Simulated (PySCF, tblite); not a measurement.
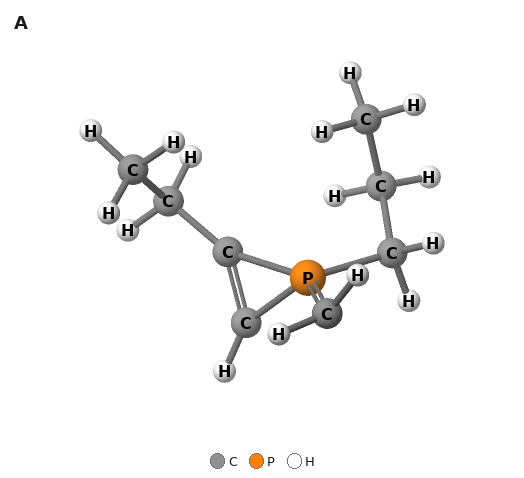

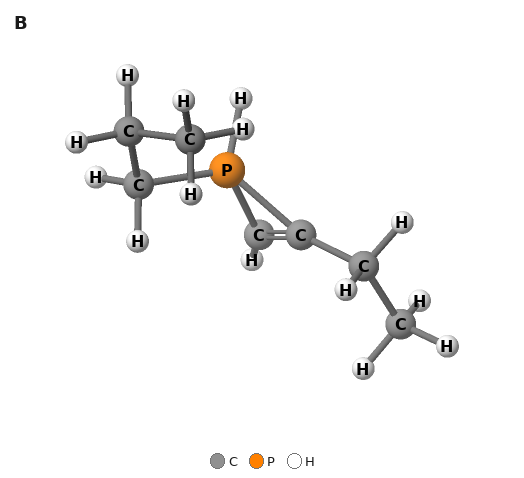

Two related species, optimised with GFN2-xTB; properties computed with PySCF 2.14.0. A: charge 0, singlet. B: charge +1, singlet.

What are A and B?

Answer. A is C8H15P (C=[P@@]1(CCC)C=C1CC), B is C7H14P(+) (CCC[P@@H+]1C=C1CC).

Compare them. With PBE0/pcSseg-1: HOMO–LUMO gap (eV), HOMO energy (Kohn–Sham orbital) (eV), shielding of P (ppm), Hirshfeld charge of P (e), IAO charge of P (e). With GFN2-xTB: mean P–C length (Å).

```tsv
quantity	A	B
HOMO–LUMO gap (eV)	4.94	7.70
HOMO energy (Kohn–Sham orbital) (eV)	−5.17	−13.05
shielding of P (ppm)	405.2	496.2
Hirshfeld charge of P (e)	0.31	0.41
IAO charge of P (e)	1.11	0.92
mean P–C length (Å)	1.794	1.805
```

Each is one conformer, and GFN2-xTB frequency runs at these geometries show minima.

The geometry is semi-empirical. Around P such bond lengths and angles can be off by a tenth of an ångström or more and by several degrees, and values that hang on the shape move with them.

Wall-clock times with 22 to 24 atoms in the input: PBE0/pcSseg-1 NMR shielding in PySCF (2 runs), 43 to 72 s each. They ran on one thread of Arm Neoverse V1 or Arm Neoverse V2. The hosts were shared, so the times are rough.
